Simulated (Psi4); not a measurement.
# CH6N2 (methylhydrazine) at MP2/cc-pVDZ

What is the vertical singlet–triplet gap of CH6N2 (methylhydrazine) at MP2/cc-pVDZ? Input form: a Python script.

The calculation is run with Psi4 1.11.

### Step 1. The molecule

CH6N2: 9 atoms, total charge 0, spin state singlet. As SMILES, `CNN`. The shape is that of a PBE0-D4/def2-TZVP optimisation. This is one conformer, not always the lowest.

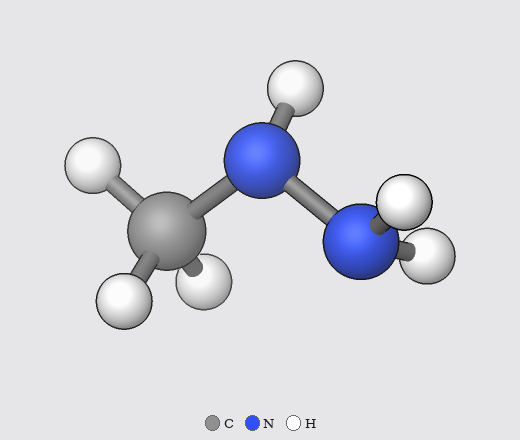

Viewed from a chosen angle; carbon grey, nitrogen blue, hydrogen white.

### Step 2. A single-point energy at MP2/cc-pVDZ

Input file ch6n2.py:

```python
import psi4

psi4.set_memory('1600 MB')
psi4.set_num_threads(1)
psi4.core.set_output_file('run.log', False)

geom = psi4.geometry("""
0 1
C     -1.19487383     1.46038035    -0.78782682
N      1.16596102     0.32956824    -0.01322808
N      0.73113504    -1.65936851     1.71058009
H     -2.53109917     0.12037555    -1.65728981
H     -0.79973210     2.96006700    -2.15145319
H     -2.11441456     2.29223779     0.85925847
H      2.12877648    -0.27741180    -1.55770124
H      0.31161584    -3.31665832     0.83072360
H      2.30263128    -1.90919030     2.76693699
units au
symmetry c1
no_reorient
no_com
""")

psi4.set_options({
    'reference': 'rhf',
    'puream': True,
    'e_convergence': 1e-09,
    'd_convergence': 1e-08,
    'scf_type': 'pk',
    'num_frozen_docc': 3,
    'mp2_type': 'conv',
})

e = psi4.energy('mp2/cc-pVDZ')
print(f'total energy {e:.8f} hartree = {e * 27.211386:.5f} eV')
for k, v in sorted(psi4.core.scalar_variables().items()):
    print(f'{k:45s} {v:18.10f}')
```

Command:

```console
$ python ch6n2.py
```

run.log:

```text
[...]
  Running in c1 symmetry.
[...]
  Nuclear repulsion =   84.563479771098315
[...]
  Multiplicity = 1
[...]
  Nalpha       = 13
  Nbeta        = 13
[...]
    Number of basis functions: 72
[...]
   @RHF iter   1:  -150.12667532164573   -5.15285e-01   5.40598e-03 DIIS/ADIIS
[...]
   @RHF iter  11:  -150.21866727538193   -1.66551e-11   8.85070e-09 DIIS
[...]
    Orbital Energies [Eh]
    ---------------------
    Doubly Occupied:
       1A    -15.563868     2A    -15.561998     3A    -11.240659
       4A     -1.267958     5A     -1.044037     6A     -0.868864
       7A     -0.684704     8A     -0.663233     9A     -0.594486
      10A     -0.545946    11A     -0.520000    12A     -0.403816
      13A     -0.373505
[...]
  @RHF Final Energy:  -150.21866727538193
   => Energetics <=
    Nuclear Repulsion Energy =             84.5634797710983150
    One-Electron Energy =                -370.8981480867896607
    Two-Electron Energy =                 136.1160010403094418
    Total Energy =                       -150.2186672753819323
[...]
 Multipole Moments:
 ------------------------------------------------------------------------------------
     Multipole            Electronic (a.u.)      Nuclear  (a.u.)        Total (a.u.)
 ------------------------------------------------------------------------------------
 L = 1.  Multiply by 2.5417464519 to convert [e a0] to [Debye]
 Dipole X            :         -5.1933143            5.4082072            0.2148929
 Dipole Y            :          0.1694433           -0.6768999           -0.5074566
 Dipole Z            :         -6.7651450            6.2449780           -0.5201671
 Magnitude           :                                                    0.7578027
[...]
	SCS-MP2 Total Energy (a.u.)        :  -150.70671025137227
	SOS-MP2 Total Energy (a.u.)        :  -150.66787565160740
	SCSN-MP2 Total Energy (a.u.)       :  -150.42371396214040
[...]
	SOS-PI-MP2 Total Energy (a.u.)     :  -150.74274371431167
[...]
	MP2 Total Energy (a.u.)            :  -150.70951138819774
[...]
```

Standard output:

```text
total energy -150.70951139 hartree = -4101.01469 eV
CURRENT CORRELATION ENERGY                         -0.4908441128
CURRENT ENERGY                                   -150.7095113882
CURRENT REFERENCE ENERGY                         -150.2186672754
DD SOLVATION ENERGY                                 0.0000000000
HF KINETIC ENERGY                                 150.0695716513
HF POTENTIAL ENERGY                              -300.2882389267
HF TOTAL ENERGY                                  -150.2186672754
HF VIRIAL RATIO                                     2.0009935100
MP2 CORRELATION ENERGY                             -0.4908441128
MP2 DOUBLES ENERGY                                 -0.4908441128
MP2 OPPOSITE-SPIN CORRELATION ENERGY               -0.3743403135
MP2 SAME-SPIN CORRELATION ENERGY                   -0.1165037993
MP2 SINGLES ENERGY                                  0.0000000000
MP2 TOTAL ENERGY                                 -150.7095113882
NUCLEAR REPULSION ENERGY                           84.5634797711
ONE-ELECTRON ENERGY                              -370.8981480868
PCM POLARIZATION ENERGY                             0.0000000000
PE ENERGY                                           0.0000000000
SCF ITERATION ENERGY                             -150.2186672754
SCF ITERATIONS                                     11.0000000000
SCF TOTAL ENERGY                                 -150.2186672754
SCS(N)-MP2 CORRELATION ENERGY                      -0.2050466868
SCS(N)-MP2 TOTAL ENERGY                          -150.4237139621
SCS-MP2 CORRELATION ENERGY                         -0.4880429760
SCS-MP2 TOTAL ENERGY                             -150.7067102514
SCS-MP2-VDW CORRELATION ENERGY                     -0.5374075010
SCS-MP2-VDW TOTAL ENERGY                         -150.7560747763
SOS-MP2 CORRELATION ENERGY                         -0.4492083762
SOS-MP2 TOTAL ENERGY                             -150.6678756516
SOS-PI-MP2 CORRELATION ENERGY                      -0.5240764389
SOS-PI-MP2 TOTAL ENERGY                          -150.7427437143
TWO-ELECTRON ENERGY                               136.1160010403
```

It took 7.8 s on 1 thread of Intel Xeon Platinum 8259CL at 2.50GHz (Skylake/Cascade Lake), shared host; peak memory 0.31 GiB.

### Step 3. The triplet, same level

Input file ch6n2.xyz:

```xyz
9
CH6N2
C     -0.632300     0.772800    -0.416900
N      0.617000     0.174400    -0.007000
N      0.386900    -0.878100     0.905200
H     -1.339400     0.063700    -0.877000
H     -0.423200     1.566400    -1.138500
H     -1.118900     1.213000     0.454700
H      1.126500    -0.146800    -0.824300
H      0.164900    -1.755100     0.439600
H      1.218500    -1.010300     1.464200
```

Input file run.py:

```python
import psi4

psi4.set_memory('1600 MB')
psi4.set_num_threads(1)
psi4.core.set_output_file('psi4.out', False)

with open('ch6n2.xyz') as f:
    atoms = ''.join(f.readlines()[2:])
m = psi4.geometry('0 3\n' + atoms + 'symmetry c1\nno_reorient\nno_com')

options = {'basis': 'cc-pVDZ', 'reference': 'uhf', 'puream': True, 'e_convergence': 1e-09, 'd_convergence': 1e-08, 'scf_type': 'pk', 'num_frozen_docc': 3, 'mp2_type': 'conv', 'maxiter': 100}
psi4.set_options(options)

energy_value, wavefunction = psi4.energy("mp2", return_wfn=True)
print('E =', round(energy_value, 9))
```

Command:

```console
$ python run.py
```

psi4.out:

```text
[...]
  Running in c1 symmetry.
[...]
  Nuclear repulsion =   84.563479744097521
[...]
  Multiplicity = 3
[...]
  Nalpha       = 14
  Nbeta        = 12
[...]
    Number of basis functions: 72
[...]
   @UHF iter   1:  -149.86914883454125   -2.57758e-01   5.02909e-03 ADIIS/DIIS
[...]
   @UHF iter  20:  -149.99407934320223   -2.47269e-12   5.55158e-09 DIIS
[...]
   @S^2 Observed:                2.013876083E+00
[...]
    Orbital Energies [Eh]
    ---------------------
    Alpha Occupied:
       1A    -15.718989     2A    -15.610130     3A    -11.287977
       4A     -1.389420     5A     -1.122435     6A     -0.947909
       7A     -0.795870     8A     -0.746085     9A     -0.689192
      10A     -0.618210    11A     -0.568721    12A     -0.539523
      13A     -0.453848    14A     -0.085122
    Alpha Virtual:
      15A      0.178878    16A      0.190936    17A      0.224802
      18A      0.246936    19A      0.259428    20A      0.310312
      21A      0.387436    22A      0.592807    23A      0.597684
      24A      0.667646    25A      0.725467    26A      0.777710
[...]
  @UHF Final Energy:  -149.99407934320223
   => Energetics <=
    Nuclear Repulsion Energy =             84.5634797440975206
    One-Electron Energy =                -369.0052420321141540
    Two-Electron Energy =                 134.4476829448144315
    Total Energy =                       -149.9940793432022303
  UHF NO Occupations:
  HONO-2 :   12  A 1.9976504
  HONO-1 :   13  A 1.0000000
[...]
 Multipole Moments:
 ------------------------------------------------------------------------------------
     Multipole            Electronic (a.u.)      Nuclear  (a.u.)        Total (a.u.)
 ------------------------------------------------------------------------------------
 L = 1.  Multiply by 2.5417464519 to convert [e a0] to [Debye]
 Dipole X            :         -6.2003698            5.4082072           -0.7921626
 Dipole Y            :          0.9180970           -0.6768999            0.2411971
 Dipole Z            :         -5.3119434            6.2449779            0.9330345
 Magnitude           :                                                    1.2474979
[...]
	SCS-MP2 Total Energy (a.u.)        :  -150.45329442450966
	SOS-MP2 Total Energy (a.u.)        :  -150.41538608627783
	SCSN-MP2 Total Energy (a.u.)       :  -150.19423536906621
[...]
	SOS-PI-MP2 Total Energy (a.u.)     :  -150.48560387679044
[...]
	MP2 Total Energy (a.u.)            :  -150.45889331046067
[...]
```

The script printed:

```text
E = -150.45889331
```

It took 10 s on 1 thread of Intel Xeon Platinum 8259CL at 2.50GHz (Skylake/Cascade Lake), shared host; peak memory 0.33 GiB.

### Step 4. Results

At MP2/cc-pVDZ, 3 core orbitals frozen:

| quantity | value |
| --- | --- |
| singlet: total energy | -150.70951 Eh |
| singlet: HOMO energy (Hartree–Fock orbitals) | -10.16 eV |
| singlet: LUMO energy (Hartree–Fock orbitals) | 4.95 eV |
| singlet: HOMO–LUMO gap (Hartree–Fock orbitals) | 15.11 eV |
| singlet: correlation energy (3 core orbitals frozen) | -490.8 mEh |
| triplet: total energy | -150.45889 Eh |
| triplet: HOMO energy (Hartree–Fock orbitals) (highest over α and β) | -2.32 eV |
| triplet: LUMO energy (Hartree–Fock orbitals) (lowest over α and β) | 1.05 eV |
| triplet: correlation energy (3 core orbitals frozen) | -464.8 mEh |
| triplet: ⟨S²⟩ of the reference determinant | 2.014 |
| vertical energy of the triplet above the singlet | 6.820 eV |

At this shape the triplet lies 6.82 eV (157 kcal/mol) above the singlet.
